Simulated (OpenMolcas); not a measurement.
# SnH4S (SMILES [SH][SnH3]): an attempt with OpenMolcas

Aim: the energy of SnH4S.

The results are computed with OpenMolcas 26.06.

### 1 The system as given

SnH4S has 6 atoms, charge 0, and is taken as a singlet. As SMILES, `[SH][SnH3]`. The coordinates come from a PBE0-D4/def2-TZVP relaxation.

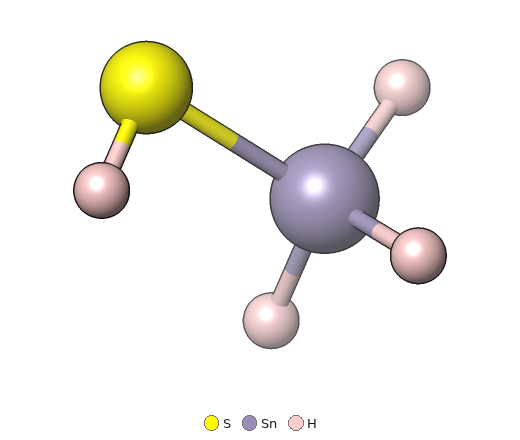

Viewed from a chosen angle; sulfur yellow, tin purple, hydrogen pink.

### 2 The job

step6.input reads:

```
>>> EXPORT MOLCAS_PRINT=2

&GATEWAY
 Coord
 6
 bohr
 S      1.95454373    -1.71076906     2.38426745
 Sn    -0.58959455     0.86209306    -0.36736276
 H      2.14786271    -3.61334532     0.71526134
 H     -3.30815455    -0.70883627    -1.09509629
 H      1.06448273     1.52444206    -3.05323050
 H     -1.18939362     3.52547306     1.32866644
 Basis=ANO-RCC-VTZP
 Group=NoSym
 RICD

&SEWARD

&RASSCF
 FileOrb=$CurrDir/step2.RasOrb
 Spin=2
 Nactel=6 0 0
 Inactive=32
 Ras2=6
 OrbListing=Nothing
 OrbAppear=Compact

&CASPT2
```

Run with:

```sh
export MOLCAS_MEM=1860
pymolcas step6.input > step6.log
```

Log:

```text
--- Start Module: gateway ---

                                              &GATEWAY

                       available to each process: 1.9 GB of memory, 1 thread

++    Symmetry information:
      ---------------------

                    Character Table for C1

                             E
                    a        1  x, y, xy, Rz, z, xz, Ry, yz, Rx, I
--

++    Basis set information:
      ----------------------

      Basis set label: S.ANO-RCC...5S4P2D1F.

      Electronic valence basis set:
      ------------------
      Associated Effective Charge  16.000000 au
      Associated Actual Charge     16.000000 au
      Nuclear Model: Point charge

      Shell  nPrim  nBasis  Cartesian Spherical Contaminant
         s      17       5        X
         p      12       4        X
         d       5       2                 X
         f       4       1                 X

      Basis set label: SN.ANO-RCC...7S6P4D2F1G.

      Electronic valence basis set:
      ------------------
      Associated Effective Charge  50.000000 au
      Associated Actual Charge     50.000000 au
      Nuclear Model: Point charge

[... 87 lines left out ...]
                  Atomic mean-field integrals
                  RI decomposed two-electron repulsion integrals stored Cholesky style
                   - acCD auxiliary basis
                   - CD Threshold:   1.00E-04

                   Integrals are discarded if absolute value <: 1.00E-14
                   Integral cutoff threshold is set to       <: 1.00E-16

            Nuclear Potential Energy            246.80156125 au

      Basis set specifications :
      Symmetry species         a
      Basis functions          158

--- Stop Module: seward /rc=_RC_ALL_IS_WELL_ ---
--- Module seward spent 10 seconds ---

--- Start Module: rasscf ---

                                              &RASSCF

                       available to each process: 1.9 GB of memory, 1 thread

 ******************** ERROR *********************
 ###############################################################################
 ###    ERROR: No such wave function.                                        ###
 ###############################################################################
 The following combined specifications are wrong.
 Nr of active electrons NACTEL=   6
 Nr of active orbitals     NAC=   6
 Spin degeneracy         ISPIN=   2
 There can be no such wave function.
 ************************************************
--- Stop Module: rasscf /rc=_RC_INPUT_ERROR_ ---

.####################.
.# User input error #.
.####################.

    Timing: Wall=19.94 User=18.66 System=1.27
```

It took 20 s on 1 thread of Arm Neoverse V1, shared host; peak memory 0.37 GiB.

### 3 What went wrong

The job stopped with an error part of the way.

The log says `ERROR: No such wave function.`. What is wrong: the electron count doesn't fit the spin or reference typed: an even count needs an odd multiplicity, an odd count an even one.
